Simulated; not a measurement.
# Bond angles in amorphous 72Al₂O₃–28Y₂O₃ (mol %)

Amorphous 72Al₂O₃–28Y₂O₃ (mol %) at 3.69 g/cm³. The cell comes from a melt at 5000 K, run with the pair potential of Pedone and co-workers (2006) and cooled to 300 K at 20 K/ps; then Y took the place of Er. After that cell and atoms were relaxed with r²SCAN.

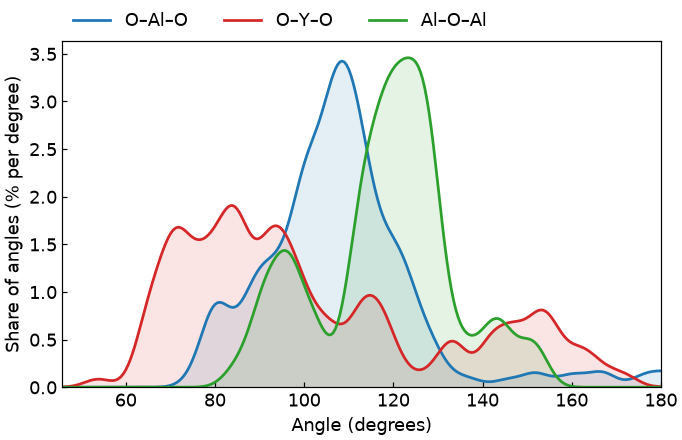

The O–Al–O angles average 108.1° with a standard deviation of 17.5°; 20 of the 26 Al atoms have four neighbours, 5 five and 1 six, counted to 2.4 Å. The O–Y–O angles average 102.1° with a standard deviation of 29.4°; 6 of the 10 Y atoms have six neighbours, 2 five, 1 seven and 1 eight, counted to 2.9 Å. The Al–O–Al angles average 118.3° with a standard deviation of 15.3°. The curves are smoothed by 3°.

Values given without a source come from calculations.

Run time: 4.8 min on 4 threads of Intel Xeon 6975P-C (Granite Rapids), shared host (cell relaxation, r2SCAN, Y5Al13O27, 90 atoms, k-mesh 1×1×1, cutoff 500 eV).
